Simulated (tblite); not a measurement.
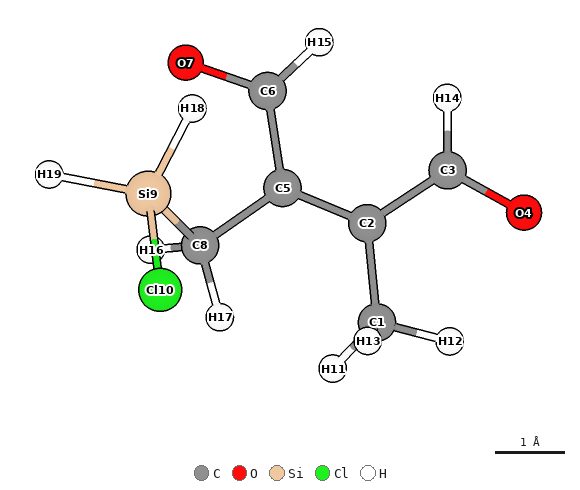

This is the input geometry for a relaxation of C6H9ClO2Si. The picture is a ball-and-stick view, seen at a tilt.

Theory: tblite 0.8.0, GFN2-xTB geometry optimisation, gas phase.

```xyz
19

C    -1.5878   -1.1765   -0.5563
C    -1.2229    0.2001   -0.1413
C    -2.1496    1.2791   -0.3703
O    -3.2426    0.9843   -0.9426
C    -0.0412    0.3623    0.4557
C     0.3883    1.6842    0.8865
O     1.5249    1.7595    1.4257
C     0.9007   -0.7900    0.6789
Si    2.4687   -0.4117   -0.2484
Cl    2.6785   -1.8522   -1.7386
H    -1.5377   -1.9311    0.2660
H    -2.6941   -1.1311   -0.8124
H    -1.0544   -1.5670   -1.4002
H    -1.9701    2.3112   -0.1042
H    -0.1724    2.5901    0.7909
H     1.0743   -0.9606    1.7597
H     0.4979   -1.7405    0.2624
H     2.4769    0.9067   -0.8546
H     3.6527   -0.5073    0.6358
```

> What does the optimiser find from here?

The atom that moves furthest after the best rigid fit is Cl10 (1.00 Å). Largest moves by element: Cl 1.00 Å, H 0.61 Å, O 0.56 Å, C 0.27 Å, Si 0.26 Å. Among the contacts that change: O7–Si9 2.900 → 2.437 Å, C8–Si9 1.861 → 1.931 Å, C3–O4 1.268 → 1.206 Å, C1–H12 1.136 → 1.088 Å. Among the angles between lasting bonds that change: H18–Si9–H19 107.7° → 118.6°, C2–C3–H14 124.7° → 115.6°, C5–C6–H15 126.0° → 118.6°. Among other motions, groups turn about C8–Si9 by about 30°, C5–C6 by about 25°. Over 130 geometry steps the energy falls by 81.5 kJ/mol. Cost: 2.4 s on 1 thread of Arm Neoverse N1 (shared host).

Final geometry:

```xyz
19

C    -1.8597   -1.1735   -0.5700
C    -1.3251    0.1474   -0.1155
C    -2.2402    1.2830   -0.2894
O    -3.3686    1.1858   -0.7053
C    -0.0712    0.2873    0.3950
C     0.4927    1.5502    0.8556
O     1.6903    1.7375    0.8894
C     0.9145   -0.8148    0.4762
Si    2.6470   -0.2438   -0.1585
Cl    3.3473   -1.9747   -1.0032
H    -1.8000   -1.9161    0.2238
H    -2.8983   -1.0509   -0.8688
H    -1.2953   -1.5450   -1.4252
H    -1.8334    2.2705   -0.0122
H    -0.1911    2.3350    1.2067
H     1.0529   -1.0883    1.5249
H     0.5716   -1.7010   -0.0497
H     2.5561    0.6796   -1.2813
H     3.6007    0.0413    0.9003
```

After the run, drawn alike:

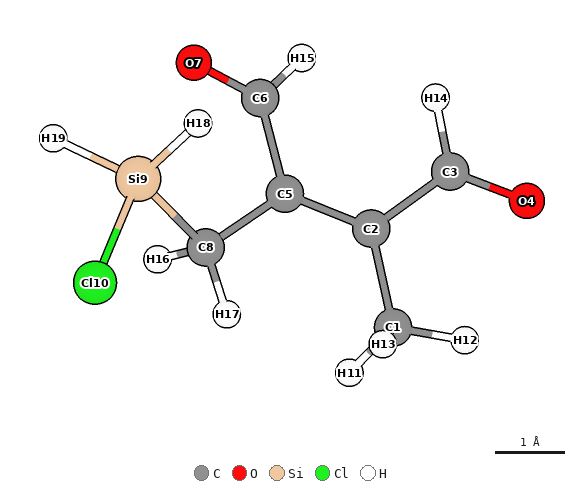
